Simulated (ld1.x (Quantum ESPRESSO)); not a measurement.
Sr: pseudopotential generation

- system: strontium (Sr, Z = 38), core [Ar] 3d10, reference valence 4s2 4p6 4d0 5s2 5p0, valence charge 10.
- method: ultrasoft potential, Wu–Cohen, scalar-relativistic, made with ld1.x (Quantum ESPRESSO) 7.5

**Input**
```
 &input
   title='Sr', zed=38., rel=1, dft='WC', iswitch=3,
   config='[Kr] 4d0 5s2 5p0',
   nld=3, rlderiv=3.85, eminld=-5.0, emaxld=5.0, deld=0.02
 /
 &inputp
   pseudotype=3, tm=.true., lloc=-1, rcloc=3.50,
   nlcc=.true., new_core_ps=.true., rcore=2.05,
   which_augfun='PSQ', rmatch_augfun=1.55,
   file_pseudopw='Sr.UPF', file_wfcaegen='ae.wfc', file_wfcncgen='nc.wfc', file_beta='beta', file_chi='chi', file_wfcusgen='us.wfc'
 /
6
4S  1  0   2.00   0.00  2.25  2.75  0.0
5S  2  0   2.00   0.00  2.25  2.75  0.0
4P  2  1   6.00   0.00  2.10  2.75  0.0
5P  3  1   0.00   0.00  2.10  2.75  0.0
4D  3  2   0.00   0.00  3.00  3.55  0.0
4D  3  2   0.00   1.80  3.00  3.55  0.0
 &test
   configts(1)='4s2 4p6 4d0 5s2 5p0'
 /
```

Run as:
```bash
ld1.x < Sr.in > Sr.out
```

**Log**
```
     Program LD1 v.7.5
     --------------------------- All-electron run ----------------------------

     Sr
     scalar relativistic calculation

     atomic number is 38.00
     dft =WC   lsd =0 sic =0 latt =0  beta=0.20 tr2=1.0E-14
     Exchange-correlation= WC
                           (   1   4  11   4   0   0   0)
     mesh =1221 r(mesh) = 100.72700 a.u. xmin = -7.00 dx = 0.01250
     1 Ry =  13.60569312 eV, c = 137.03599908

     n l     nl                  e(Ry)          e(Ha)          e(eV)
     1 0     1S 1( 2.00)     -1171.1575      -585.5788    -15934.4099
     2 0     2S 1( 2.00)      -158.5761       -79.2880     -2157.5377
     2 1     2P 1( 6.00)      -140.9457       -70.4729     -1917.6643
     3 0     3S 1( 2.00)       -24.5092       -12.2546      -333.4645
     3 1     3P 1( 6.00)       -18.8189        -9.4095      -256.0447
     4 0     4S 1( 2.00)        -3.0058        -1.5029       -40.8959
     4 1     4P 1( 6.00)        -1.6765        -0.8382       -22.8096
     3 2     3D 1(10.00)        -9.4112        -4.7056      -128.0463
     4 2     4D 1( 0.00)        -0.0939        -0.0469        -1.2772
     5 0     5S 1( 2.00)        -0.2601        -0.1300        -3.5384
     5 1     5P 1( 0.00)        -0.0927        -0.0463        -1.2607

     final scf error:  9.9E-15 reached in  34 iterations

     Etot =   -6357.848431 Ry,   -3178.924215 Ha,  -86502.934674 eV

     Ekin =    6519.798803 Ry,    3259.899401 Ha,   88706.381735 eV
     Encl =  -15313.281541 Ry,   -7656.640771 Ha, -208347.809354 eV
     Eh   =    2644.325489 Ry,    1322.162745 Ha,   35977.881123 eV
     Exc  =    -208.691182 Ry,    -104.345591 Ha,   -2839.388179 eV

     normalization and overlap integrals

     s(1S/1S) =  1.000000  <r> =   0.0392  <r2> =    0.0021  r(max) =   0.0257
     s(2S/2S) =  1.000000  <r> =   0.1725  <r2> =    0.0351  r(max) =   0.1459
     s(2P/2P) =  1.000000  <r> =   0.1504  <r2> =    0.0277  r(max) =   0.1165
     s(3S/3S) =  1.000000  <r> =   0.4923  <r2> =    0.2783  r(max) =   0.4382
     s(3P/3P) =  1.000000  <r> =   0.4987  <r2> =    0.2904  r(max) =   0.4328
     s(4S/4S) =  1.000000  <r> =   1.3560  <r2> =    2.0914  r(max) =   1.1911
     s(4P/4P) =  1.000000  <r> =   1.5670  <r2> =    2.8337  r(max) =   1.3330
     s(3D/3D) =  1.000000  <r> =   0.4985  <r2> =    0.3030  r(max) =   0.3772
     s(4D/4D) =  1.000000  <r> =   3.5094  <r2> =   16.0000  r(max) =   2.1168
     s(5S/5S) =  1.000000  <r> =   4.3067  <r2> =   21.1114  r(max) =   3.7151
     s(5P/5P) =  1.000000  <r> =   5.8543  <r2> =   39.6002  r(max) =   4.8303

     ------------------------ End of All-electron run ------------------------

     --------------------- Generating US pseudopotential ---------------------

      Generating local potential from pseudized AE potential:
      Matching radius rcloc =   3.5000

      Local pseudo, rcloc= 3.534 Estimated cut-off energy=     1.89 Ry

      Computing core charge for nlcc:

       r > 2.06 : true rho core
      Core charge pseudized with two Bessel functions
      Integrated core pseudo-charge :   0.12
      Wfc-us  4S rcutus= 2.752  Estimated cut-off energy=     7.60 Ry
      Wfc-us  5S rcutus= 2.752  Estimated cut-off energy=    15.59 Ry
      Wfc-us  4P rcutus= 2.752  Estimated cut-off energy=    11.36 Ry
      Wfc-us  5P rcutus= 2.752  Estimated cut-off energy=    21.37 Ry
      Wfc-us  4D rcutus= 3.534  Estimated cut-off energy=     9.08 Ry
      Wfc-us  4D rcutus= 3.534  Estimated cut-off energy=     9.22 Ry

     Q pseudized with Bessel functions
     Expected ecutrho=     151.5289 due to l1=  2   l2=  2

 %%%%%%%%%%%%%%%%%%%%%%%%%%%%%%%%%%%%%%%%%%%%%%%%%%%%%%%%%%%%%%%%%%%%%%%%%%%%%%
     Error in routine chargeps (1):
     negative rho
 %%%%%%%%%%%%%%%%%%%%%%%%%%%%%%%%%%%%%%%%%%%%%%%%%%%%%%%%%%%%%%%%%%%%%%%%%%%%%%

     stopping ...
```

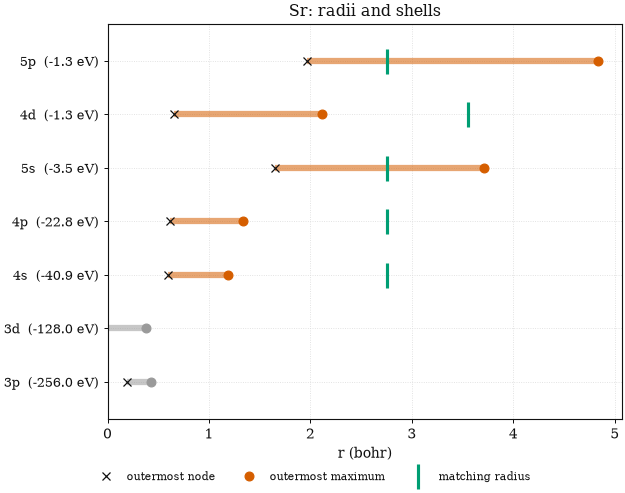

Figure 1. Outer shells of the all-electron reference atom: each bar runs from the outermost node (or the nucleus) to the outermost maximum of u(r); the tick is the radius chosen for the pseudo-wave. Shells without a tick have no pseudo-wave of their own. Levels, nodes and maxima are from ld1.x, scalar-relativistic.

- Radii against the shells: 4s: 2.75 bohr, outside the maximum; 4p: 2.75 bohr, outside the maximum; 5s: 2.75 bohr, between node and maximum; 4d: 3.55 bohr, outside the maximum; 5p: 2.75 bohr, between node and maximum.

**Outcome**

```tsv
quantity	value
outcome	ended with an error
hardware	1 CPU thread, shared host
```

**What went wrong**

The generator stopped with the message “chargeps: negative rho”. In words: the spherical valence density built from the smooth waves and the augmentation charge turned negative at some radius.

The calculation behind this lasted 0.17 s of wall time on one thread (processor not recorded).
